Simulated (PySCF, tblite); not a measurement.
# CCl3F: metal-cation adducts

Wanted: metal-cation adducts for CCl3F (`FC(Cl)(Cl)Cl`).

Programs: tblite 0.8.0 and PySCF 2.14.0, with routines of our own; each step states its level. All values are computed. Atoms count from 0.

## 1. The starting structure

5 atoms, charge 0, multiplicity 1; geometry from: start built from the parent or by distance geometry.

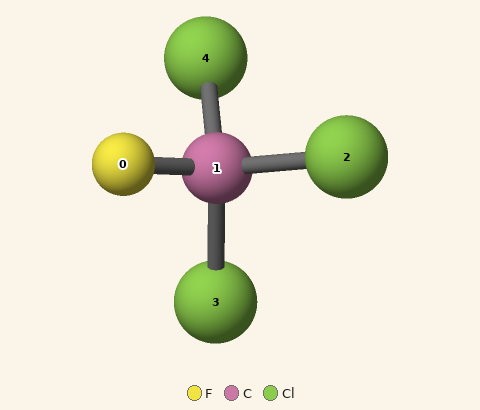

The starting geometry (fluorine yellow, carbon pink, chlorine green).

## 2. Geometry optimisation with GFN2-xTB

What the job is given:

```
{"job": {"kind": "relax", "xc": "GFN2-xTB", "basis": "xTB"}, "charge": 0, "multiplicity": 1}
F      0.004900    -0.038600     1.453000
C      0.013400     0.014300     0.064700
Cl     1.541900    -0.737900    -0.523700
Cl    -1.376400    -0.910800    -0.550000
Cl    -0.166600     1.678800    -0.478400
```

Started as:

```
> OMP_NUM_THREADS=1 python redox_run.py task.json out
```

The driver reads the jobs from task.json and runs them one after another.

Log:

```text
step      E/eV     max force
  0    -557.85366    1.552
  1    -557.89543    0.749
  2    -557.90955    0.474
  3    -557.91316    0.281
  4    -557.91790    0.150
  5    -557.91882    0.113
  6    -557.92020    0.067
  7    -557.92038    0.044
  8    -557.92049    0.036
  9    -557.92058    0.030
 10    -557.92065    0.019
 11    -557.92066    0.009
```

Step by step:

```
step  energy from step 0 (eV)  largest force (eV/Å)
   0                   0.0000                1.5524
   1                  -0.0418                0.7486
   2                  -0.0559                0.4740
   3                  -0.0595                0.2815
   4                  -0.0642                0.1497
   5                  -0.0652                0.1126
   6                  -0.0665                0.0665
   7                  -0.0667                0.0443
   8                  -0.0668                0.0365
   9                  -0.0669                0.0300
  10                  -0.0670                0.0186
  11                  -0.0670                0.0085
```

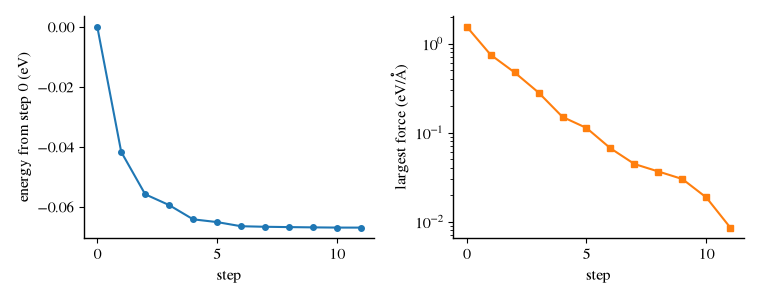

Energy and force, step by step.

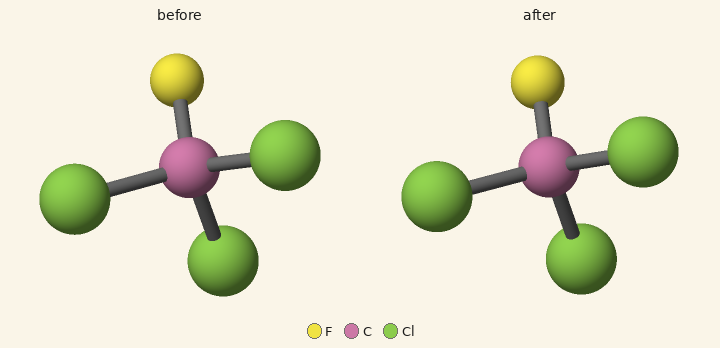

Before and after, at one scale.

Distances of close pairs at the start and the end, largest changes first:

```
  bond  before (Å)  after (Å)  change (Å)
 F0–C1       1.389      1.337      -0.052
C1–Cl2       1.802      1.771      -0.031
C1–Cl4       1.760      1.771      +0.011
C1–Cl3       1.779      1.771      -0.008
```

The next job starts from the end point, and lists it.

## 3. Infrared spectrum with GFN2-xTB

What the job is given:

```
{"job": {"kind": "ir", "xc": "GFN2-xTB", "basis": "xTB"}, "charge": 0, "multiplicity": 1}
F     -0.001695    -0.032715     1.400275
C      0.003439    -0.000404     0.063512
Cl     1.521496    -0.709100    -0.511687
Cl    -1.377652    -0.938382    -0.526938
Cl    -0.128345     1.686306    -0.459532
```

Log:

```text
mode    cm-1     km/mol
  1     210.0      0.51
  2     210.1      0.46
  3     304.0      0.58
  4     348.2     29.12
  5     348.4     28.93
  6     495.9      0.94
  7     673.1     13.78
  8     673.5     13.62
  9    1021.1    132.20
ZPE 25.626  H(298)-E 42.737  G(298)-E -51.573 kJ/mol  S 316.32 J/(mol K)
```

Which atoms move in the most intense modes:

```
cm⁻¹  km/mol                                  atoms
 210     0.5  Cl2 34 %, Cl4 31 %, Cl3 19 %, F0 15 %
 304     0.6  F0 23 %, Cl3 21 %, Cl4 21 %, Cl2 21 %
 348    29.1            F0 46 %, Cl2 33 %, Cl4 13 %
 348    28.9            F0 46 %, Cl3 28 %, Cl4 23 %
 496     0.9  F0 27 %, Cl3 20 %, Cl4 20 %, Cl2 20 %
 673    13.8                                C1 88 %
 674    13.6                                C1 88 %
1021   132.2                       C1 64 %, F0 36 %
```

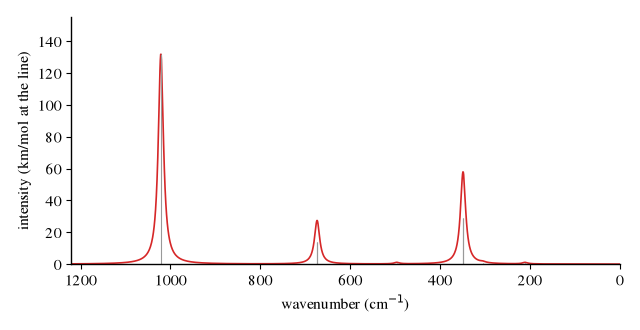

The infrared spectrum from these modes, unscaled. Lines are broadened to a width of 14 cm⁻¹ (Lorentzian).

## 4. Optimising the geometry at PBE0-D3(BJ)/def2-SVP

What the job is given:

```
{"job": {"xc": "PBE0", "basis": "def2-SVP", "d3": "d3bj", "grid": 1, "kind": "geom"}, "charge": 0, "multiplicity": 1}
F     -0.001695    -0.032715     1.400275
C      0.003439    -0.000404     0.063512
Cl     1.521496    -0.709100    -0.511687
Cl    -1.377652    -0.938382    -0.526938
Cl    -0.128345     1.686306    -0.459532
```

Log:

```text
step   0  E = -1517.40083444  max force = 0.008859
step   1  E = -1517.39986624  max force = 0.017603
step   2  E = -1517.40061118  max force = 0.011451
step   3  E = -1517.40092826  max force = 0.002379
step   4  E = -1517.40094299  max force = 0.000788
step   5  E = -1517.40094609  max force = 0.000082
optimisation converged
```

Wall time 9.9 s (1 thread of Intel Xeon 6975P-C, shared host).

The steps of the relaxation: (the energy doesn't fall at every step)

```
step  energy from step 0 (eV)  largest force component (eV/Å)
   0                   0.0000                          0.4555
   1                   0.0263                          0.9052
   2                   0.0061                          0.5888
   3                  -0.0026                          0.1223
   4                  -0.0030                          0.0405
   5                  -0.0030                          0.0042
```

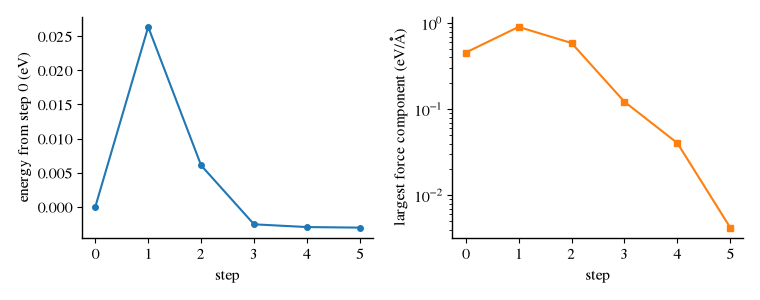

Energy and force, step by step.

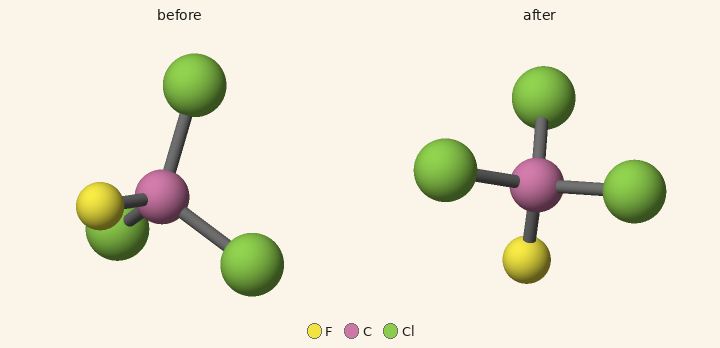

Before and after, at one scale.

Distances of close pairs at the start and the end, largest changes first:

```
  bond  before (Å)  after (Å)  change (Å)
 F0–C1       1.337      1.327      -0.011
C1–Cl2       1.771      1.767      -0.005
C1–Cl3       1.771      1.767      -0.004
C1–Cl4       1.771      1.767      -0.004
```

The end geometry stands in the next job.

```
                         at the end point                value
  point group (found at 0.08 Å tolerance)                  C3v
rotational constants (GHz, main isotopes)  2.461, 2.461, 1.719
                        dipole moment (D)                 0.30
```

## 5. Single point (CCl3F): wB97X-D3(BJ)/def2-TZVP

Geometry: PBE0-D3(BJ)/def2-SVP.

What the job is given:

```
{"job": {"kind": "sp", "xc": "wB97X", "basis": "def2-TZVP", "d3": "d3bj", "grid": 2}, "charge": 0, "multiplicity": 1}
F     -1.034121     0.912400    -0.239270
C     -0.051343     0.048925    -0.019114
Cl     0.394107     0.124052     1.688911
Cl    -0.618601    -1.572038    -0.433680
Cl     1.327159     0.492484    -1.031223
```

Log:

```text
coarse grid: 7048 points
cycle   1  E = -1518.4475810742  dE =  9.080e-01  |g| = 9.820e-01  |ddm| = 1.872e+00
cycle   2  E = -1518.3146258638  dE =  1.330e-01  |g| = 1.401e+00  |ddm| = 1.164e+00
cycle   3  E = -1518.6744832611  dE = -3.599e-01  |g| = 5.605e-02  |ddm| = 6.194e-01
cycle   4  E = -1518.6753889238  dE = -9.057e-04  |g| = 1.488e-02  |ddm| = 5.334e-02
cycle   5  E = -1518.6754558182  dE = -6.689e-05  |g| = 9.288e-03  |ddm| = 1.687e-02
cycle   6  E = -1518.6754746533  dE = -1.884e-05  |g| = 1.804e-03  |ddm| = 6.827e-03
cycle   7  E = -1518.6754764946  dE = -1.841e-06  |g| = 5.242e-04  |ddm| = 3.084e-03
final grid: 58056 points
cycle   8  E = -1518.6664499018  dE = -4.559e-05  |g| = 8.363e-03  |ddm| = 2.243e-02
cycle   9  E = -1518.6664522031  dE = -2.301e-06  |g| = 5.110e-03  |ddm| = 5.231e-03
cycle  10  E = -1518.6664546245  dE = -2.421e-06  |g| = 1.393e-03  |ddm| = 2.352e-03
cycle  11  E = -1518.6664548798  dE = -2.553e-07  |g| = 8.873e-05  |ddm| = 5.657e-04
cycle  12  E = -1518.6664548813  dE = -1.539e-09  |g| = 4.830e-05  |ddm| = 8.596e-05
converged SCF energy = -1518.6664548813
```

Run time: 4.4 s. Hardware: 1 thread of Intel Xeon 6975P-C, shared host; peak memory 0.65 GiB.

## 6. Optimising the geometry with GFN2-xTB

This step treats CCl₃CsF+, `FC(Cl)(Cl)Cl.[Cs+]`.

What the job is given:

```
{"job": {"kind": "relax", "xc": "GFN2-xTB", "basis": "xTB"}, "charge": 1, "multiplicity": 1}
F     -1.017900     0.906300    -0.244600
C     -0.062100     0.057600    -0.042100
Cl     0.411600     0.116400     1.692100
Cl    -0.621100    -1.557400    -0.454300
Cl     1.323900     0.488600    -1.019900
Cs    -3.237700     3.066400    -0.978900
```

Log:

```text
step      E/eV     max force
  0    -553.14481    2.697
  1    -553.25617    0.534
  2    -553.26487    0.231
  3    -553.26984    0.224
  4    -553.27258    0.227
  5    -553.27773    0.296
  6    -553.28331    0.316
  7    -553.28993    0.291
  8    -553.29824    0.544
  9    -553.31574    0.841
 10    -553.34850    1.061
 11    -553.37311    1.018
 12    -553.40400    0.957
 13    -553.45589    0.343
 14    -553.45438    0.558
 15    -553.46664    0.204
 16    -553.46837    0.150
 17    -553.47016    0.106
 18    -553.47089    0.109
 19    -553.47278    0.102
 20    -553.47360    0.085
 21    -553.47422    0.094
 22    -553.47487    0.097
 23    -553.47627    0.145
 24    -553.47909    0.219
 25    -553.48521    0.387
 26    -553.49601    0.737
 27    -553.51451    0.915
 28    -553.56123    1.110
 29    -553.62863    1.039
 30    -553.67098    0.602
 31    -553.68307    0.433
 32    -553.68876    0.328
 33    -553.69633    0.151
 34    -553.69776    0.113
 35    -553.69922    0.048
 36    -553.69941    0.041
 37    -553.69971    0.049
 38    -553.69990    0.064
 39    -553.70040    0.098
 40    -553.70111    0.126
 41    -553.70223    0.140
 42    -553.70371    0.152
 43    -553.70616    0.199
 44    -553.71110    0.273
 45    -553.72002    0.489
 46    -553.73443    0.521
 47    -553.77212    0.477
 48    -553.77498    0.648
 49    -553.77235    0.634
 50    -553.80080    0.268
 51    -553.80500    0.256
 52    -553.81388    0.126
 53    -553.81493    0.115
 54    -553.81663    0.118
 55    -553.82039    0.183
 56    -553.82458    0.464
 57    -553.83268    0.389
 58    -553.84265    0.321
 59    -553.85278    0.412
 60    -553.85716    0.145
 61    -553.85995    0.091
 62    -553.86203    0.122
 63    -553.86422    0.124
 64    -553.86630    0.056
 65    -553.86682    0.036
 66    -553.86700    0.013
 67    -553.86703    0.016
 68    -553.86704    0.005
```

Relaxation path: (not every step is listed)

```
step  energy from step 0 (eV)  largest force (eV/Å)
   0                   0.0000                2.6972
   1                  -0.1114                0.5340
   2                  -0.1201                0.2309
   3                  -0.1250                0.2241
   4                  -0.1278                0.2270
   5                  -0.1329                0.2964
   6                  -0.1385                0.3157
   7                  -0.1451                0.2915
   8                  -0.1534                0.5438
  13                  -0.3111                0.3432
  18                  -0.3261                0.1092
  23                  -0.3315                0.1450
  28                  -0.4164                1.1097
  33                  -0.5515                0.1513
  38                  -0.5551                0.0645
  43                  -0.5613                0.1985
  48                  -0.6302                0.6477
  53                  -0.6701                0.1149
  58                  -0.6978                0.3207
  63                  -0.7194                0.1245
  64                  -0.7215                0.0558
  65                  -0.7220                0.0360
  66                  -0.7222                0.0134
  67                  -0.7222                0.0156
  68                  -0.7222                0.0051
```

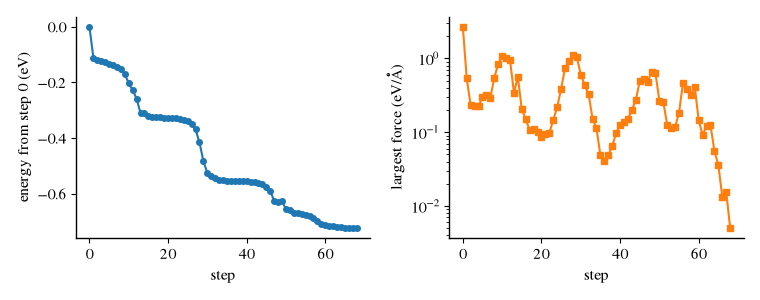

Energy and force, step by step.

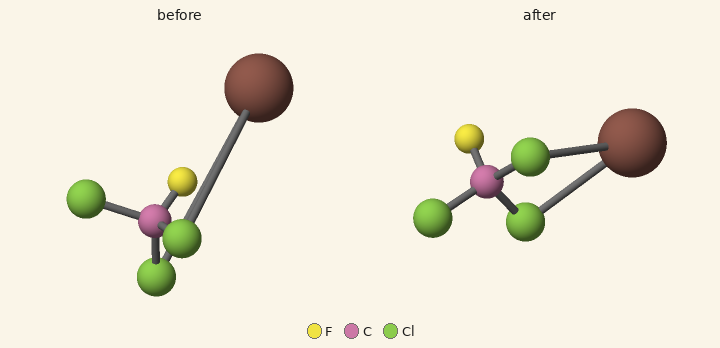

The geometry before (left) and after (right).

Distances of close pairs at the start and the end, largest changes first:

```
   bond  before (Å)  after (Å)  change (Å)
Cl3–Cs5       5.339      3.298      -2.041
Cl4–Cs5       5.240      3.295      -1.945
 F0–Cs5       3.183      4.034      +0.851
 C1–Cs5       4.474      3.811      -0.662
 C1–Cl2       1.799      1.748      -0.051
  F0–C1       1.294      1.339      +0.045
 C1–Cl4       1.750      1.774      +0.024
 C1–Cl3       1.758      1.774      +0.016
```

The final coordinates are the input of the step that follows.

## 7. Harmonic vibrations with GFN2-xTB

What the job is given:

```
{"job": {"kind": "ir", "xc": "GFN2-xTB", "basis": "xTB"}, "charge": 1, "multiplicity": 1}
F     -1.086778     0.782097     1.238783
C     -0.226089     0.258890     0.356029
Cl     1.019493    -0.662606     1.164485
Cl    -1.167479    -0.757431    -0.752480
Cl     0.461696     1.608650    -0.566529
Cs    -2.204089     1.848348    -2.487949
```

Log:

```text
mode    cm-1     km/mol
  1      24.4      0.68
  2      54.2      0.17
  3      55.9      1.74
  4     212.2      0.02
  5     222.9      0.38
  6     305.0      0.71
  7     351.0     23.58
  8     351.5     14.33
  9     488.8      2.40
 10     646.3     47.40
 11     685.0     32.34
 12    1002.4    166.15
ZPE 26.316  H(298)-E 50.051  G(298)-E -67.463 kJ/mol  S 394.15 J/(mol K)
```

Which atoms move in the most intense modes:

```
cm⁻¹  km/mol                                   atoms
  56     1.7  Cs5 50 %, Cl2 15 %, Cl4 14 %, Cl3 12 %
 305     0.7   Cl4 24 %, Cl3 24 %, F0 22 %, Cl2 17 %
 351    23.6             F0 45 %, Cl2 34 %, Cl3 12 %
 352    14.3             F0 47 %, Cl4 28 %, Cl3 24 %
 489     2.4   F0 27 %, Cl2 20 %, Cl4 19 %, Cl3 19 %
 646    47.4                                 C1 88 %
 685    32.3                                 C1 88 %
1002   166.2                        C1 64 %, F0 36 %
```

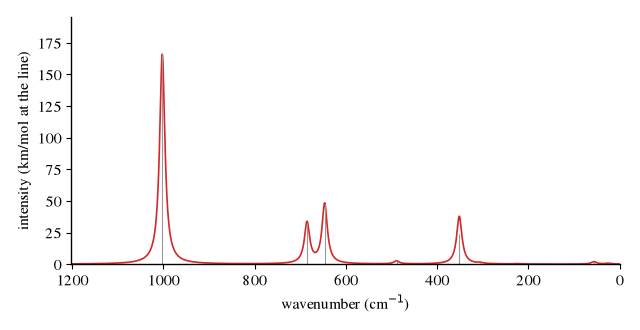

The infrared spectrum from these modes, unscaled. Lines are broadened to a width of 14 cm⁻¹ (Lorentzian).

## 8. Relaxing the molecule at PBE0-D3(BJ)/def2-SVP

This step treats CCl3CsF+, `FC(Cl)(Cl)Cl.[Cs+]`.

The job, as its differences from that of step 7:

```diff
@@ -1,2 +1,2 @@
-{"job": {"kind": "ir", "xc": "GFN2-xTB", "basis": "xTB"}, "charge": 1, "multiplicity": 1}
+{"job": {"xc": "PBE0", "basis": "def2-SVP", "d3": "d3bj", "grid": 1, "kind": "geom"}, "charge": 1, "multiplicity": 1}
 F     -1.086778     0.782097     1.238783
```

Log:

```text
step   0  E = -1537.41041161  max force = 0.014963
step   1  E = -1537.41418921  max force = 0.004979
step   2  E = -1537.41435715  max force = 0.002801
step   3  E = -1537.41444217  max force = 0.001118
step   4  E = -1537.41447230  max force = 0.001190
step   5  E = -1537.41448963  max force = 0.001031
step   6  E = -1537.41448778  max force = 0.000391
optimisation converged
```

Run time: 24 s. Hardware: 1 thread of Intel Xeon 6975P-C, shared host.

The steps of the relaxation:

```
step  energy from step 0 (eV)  largest force component (eV/Å)
   0                   0.0000                          0.7694
   1                  -0.1028                          0.2560
   2                  -0.1074                          0.1440
   3                  -0.1097                          0.0575
   4                  -0.1105                          0.0612
   5                  -0.1110                          0.0530
   6                  -0.1109                          0.0201
```

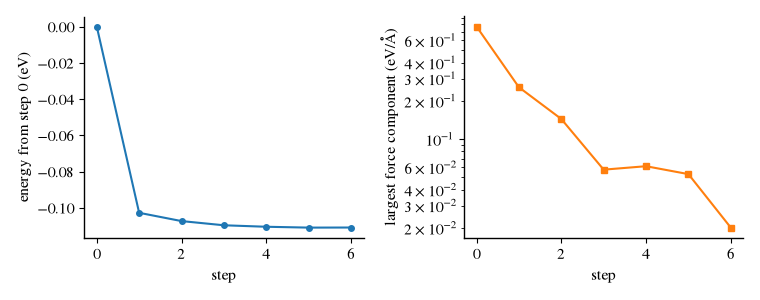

Energy and largest force along the relaxation.

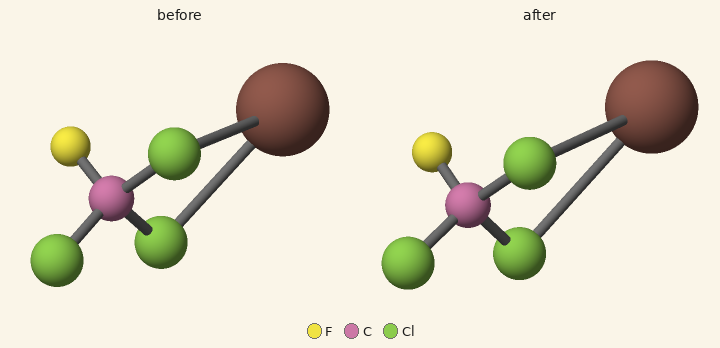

The geometry before (left) and after (right).

Distances of close pairs at the start and the end, largest changes first:

```
   bond  before (Å)  after (Å)  change (Å)
Cl4–Cs5       3.295      3.632      +0.337
Cl3–Cs5       3.298      3.624      +0.326
 C1–Cs5       3.811      4.103      +0.292
 C1–Cl3       1.774      1.791      +0.017
 C1–Cl4       1.774      1.790      +0.016
  F0–C1       1.339      1.324      -0.015
 C1–Cl2       1.748      1.733      -0.015
```

The final coordinates are the input of the step that follows.

```
                         at the end point                value
  point group (found at 0.08 Å tolerance)                   Cs
rotational constants (GHz, main isotopes)  2.429, 0.380, 0.356
```

## 9. Single point (CCl3CsF+): wB97X-D3(BJ)/def2-TZVP

Geometry: PBE0-D3(BJ)/def2-SVP.

What the job is given:

```
{"job": {"kind": "sp", "xc": "wB97X", "basis": "def2-TZVP", "d3": "d3bj", "grid": 2}, "charge": 1, "multiplicity": 1}
F     -1.120379     0.777007     1.184306
C     -0.210877     0.235228     0.389178
Cl     0.954568    -0.660388     1.307477
Cl    -1.069280    -0.830403    -0.766156
Cl     0.575220     1.563517    -0.517161
Cs    -2.332772     1.995706    -2.649451
```

Log:

```text
coarse grid: 38296 points
cycle   1  E = -1538.4630584360  dE = -2.216e+00  |g| = 1.001e+00  |ddm| = 2.560e+00
cycle   2  E = -1538.3389389076  dE =  1.241e-01  |g| = 1.397e+00  |ddm| = 1.237e+00
cycle   3  E = -1538.7002262079  dE = -3.613e-01  |g| = 5.135e-02  |ddm| = 6.303e-01
cycle   4  E = -1538.7010213172  dE = -7.951e-04  |g| = 2.001e-02  |ddm| = 6.036e-02
cycle   5  E = -1538.7011171555  dE = -9.584e-05  |g| = 8.914e-03  |ddm| = 1.791e-02
cycle   6  E = -1538.7011375298  dE = -2.037e-05  |g| = 2.838e-03  |ddm| = 7.762e-03
cycle   7  E = -1538.7011404917  dE = -2.962e-06  |g| = 7.617e-04  |ddm| = 3.565e-03
final grid: 73464 points
cycle   8  E = -1538.7011222868  dE = -1.202e-06  |g| = 6.799e-04  |ddm| = 2.941e-03
cycle   9  E = -1538.7011223298  dE = -4.300e-08  |g| = 6.030e-04  |ddm| = 7.269e-04
cycle  10  E = -1538.7011223932  dE = -6.336e-08  |g| = 8.234e-05  |ddm| = 3.260e-04
cycle  11  E = -1538.7011223956  dE = -2.477e-09  |g| = 3.948e-05  |ddm| = 9.874e-05
converged SCF energy = -1538.7011223956
```

Run time: 7.7 s. Hardware: 1 thread of Intel Xeon 6975P-C, shared host; peak memory 0.83 GiB.

## 10. Optimising the geometry with GFN2-xTB

This step treats CCl3FLi+, `FC(Cl)(Cl)Cl.[Li+]`.

What the job is given:

```
{"job": {"kind": "relax", "xc": "GFN2-xTB", "basis": "xTB"}, "charge": 1, "multiplicity": 1}
F     -1.017900     0.906300    -0.244600
C     -0.062100     0.057600    -0.042100
Cl     0.411600     0.116400     1.692100
Cl    -0.621100    -1.557400    -0.454300
Cl     1.323900     0.488600    -1.019900
Li    -2.392700     2.235600    -0.697300
```

Log:

```text
step      E/eV     max force
  0    -554.27994    3.894
  1    -554.53194    1.050
  2    -554.57366    0.605
  3    -554.61340    0.417
  4    -554.66502    0.582
  5    -554.44629    3.514
  6    -554.69003    0.764
  7    -554.70264    0.912
  8    -554.69604    1.077
  9    -554.70303    0.908
 10    -554.70344    0.903
 11    -554.72287    0.769
 12    -554.75354    0.694
 13    -554.80392    1.014
 14    -554.83989    0.572
 15    -554.85798    0.327
 16    -554.86055    0.200
 17    -554.86214    0.126
 18    -554.86450    0.103
 19    -554.86494    0.091
 20    -554.86532    0.060
 21    -554.86562    0.047
 22    -554.86581    0.027
 23    -554.86587    0.021
 24    -554.86589    0.018
 25    -554.86593    0.018
 26    -554.86601    0.033
 27    -554.86615    0.049
 28    -554.86633    0.050
 29    -554.86648    0.029
 30    -554.86654    0.025
 31    -554.86658    0.024
 32    -554.86666    0.036
 33    -554.86678    0.053
 34    -554.86692    0.051
 35    -554.86700    0.027
 36    -554.86702    0.007
```

The steps of the relaxation: (not every step is listed) (the energy doesn't fall at every step)

```
step  energy from step 0 (eV)  largest force (eV/Å)
   0                   0.0000                3.8937
   1                  -0.2520                1.0499
   2                  -0.2937                0.6046
   3                  -0.3335                0.4167
   4                  -0.3851                0.5818
   5                  -0.1663                3.5140
   6                  -0.4101                0.7640
   7                  -0.4227                0.9121
   8                  -0.4161                1.0767
  10                  -0.4235                0.9026
  12                  -0.4736                0.6941
  14                  -0.5599                0.5720
  16                  -0.5806                0.2004
  18                  -0.5846                0.1027
  20                  -0.5854                0.0597
  22                  -0.5859                0.0270
  24                  -0.5860                0.0185
  26                  -0.5861                0.0327
  28                  -0.5864                0.0503
  30                  -0.5866                0.0253
  31                  -0.5866                0.0238
  32                  -0.5867                0.0360
  33                  -0.5868                0.0526
  34                  -0.5870                0.0505
  35                  -0.5871                0.0266
  36                  -0.5871                0.0070
```

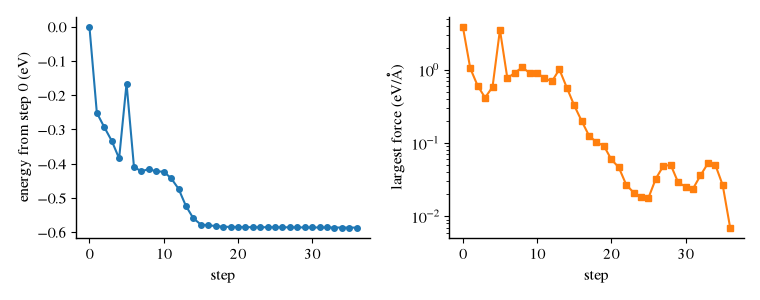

Energy and largest force along the relaxation.

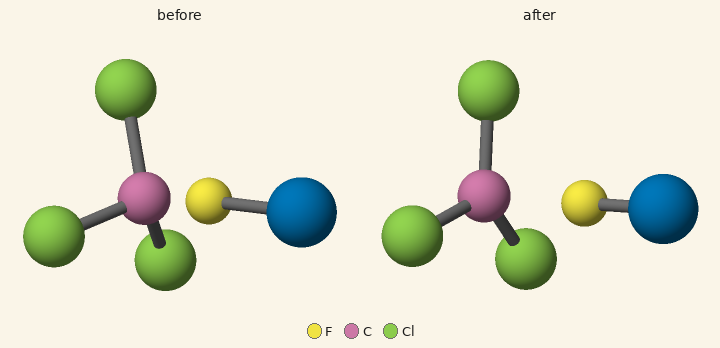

The geometry before (left) and after (right).

Distances of close pairs at the start and the end, largest changes first:

```
  bond  before (Å)  after (Å)  change (Å)
 F0–C1       1.294      2.048      +0.753
F0–Li5       1.965      1.602      -0.363
C1–Cl2       1.799      1.667      -0.131
C1–Cl3       1.758      1.667      -0.091
C1–Cl4       1.750      1.668      -0.082
```

The final coordinates are the input of the step that follows.

(Part 1 of 3 ends here.)
